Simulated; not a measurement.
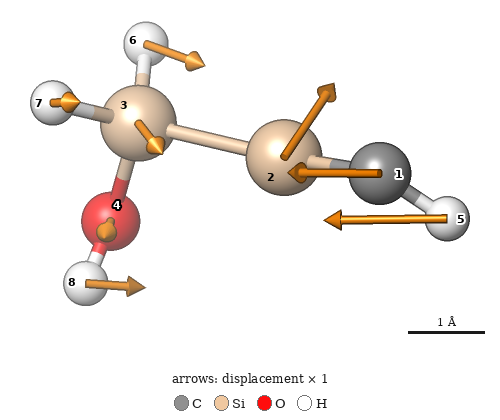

A relaxation of CH₄OSi₂. The starting structure is drawn; orange arrows show the displacements, at their true length. The two geometries are superimposed by the best rigid fit.

A ball-and-stick model, seen at a tilt.

Level of theory: RKS PBE0-D4/def2-TZVP.

The input:
```yaml
crystal:
  periodic: [false, false, false]
  atoms:
    - {symbol: C, position_ang: [0.004050, 2.528790, -1.423530]}
    - {symbol: Si, position_ang: [0.045050, 1.146810, -0.432730]}
    - {symbol: Si, position_ang: [0.505180, -0.787580, 0.680530]}
    - {symbol: O, position_ang: [-0.859250, -1.702270, 0.710940]}
    - {symbol: H, position_ang: [-0.834780, 3.171630, -1.638640]}
    - {symbol: H, position_ang: [0.751210, -0.644390, 2.122100]}
    - {symbol: H, position_ang: [1.590760, -1.557470, 0.032960]}
    - {symbol: H, position_ang: [-1.202220, -2.155520, -0.051630]}
basis:
  gaussian: {orbitals: def2-TZVP}
hamiltonian: {xc: pbe0, dispersion: d4}
relax: {f_tol: 0.005, max_steps: 200}
```

Run as
```bash
dft run in.yaml --threads 2 --pin off --events-out ev --progress --plain --max-ram 4352MiB
```

What happened in the run?

The largest move after the best rigid fit is that of H5, 1.65 Å. Largest moves by element: H 1.65 Å, C 1.59 Å, Si 1.57 Å, O 0.68 Å. Some distances before and after: C1–Si3 3.959 → 1.766 Å, Si2–H6 3.199 → 1.777 Å, Si2–Si3 2.279 → 2.509 Å, Si3–H6 1.469 → 1.624 Å. New bonds form, among them: C1–Si3 (3.96 → 1.77 Å). Among the angles between lasting bonds that change: C1–Si2–Si3 168.3° → 44.7°, Si2–Si3–H6 115.5° → 44.9°, Si2–Si3–O4 108.3° → 125.1°. After 34 accepted moves (36 points after the start) the energy has fallen by 268.3 kJ/mol. Largest force component: 2.6 eV/Å at the start, 0.0036 eV/Å at the end. The line search rejected the trial steps at points 18, 29 of the run, counted from 0.

Cost: the PBE0-D4/def2-TZVP relaxation behind this (8 atoms in its input) took 2 min of wall time on 2 threads of Arm Neoverse V2. The host was shared, so the time is rough. The program was a development build.
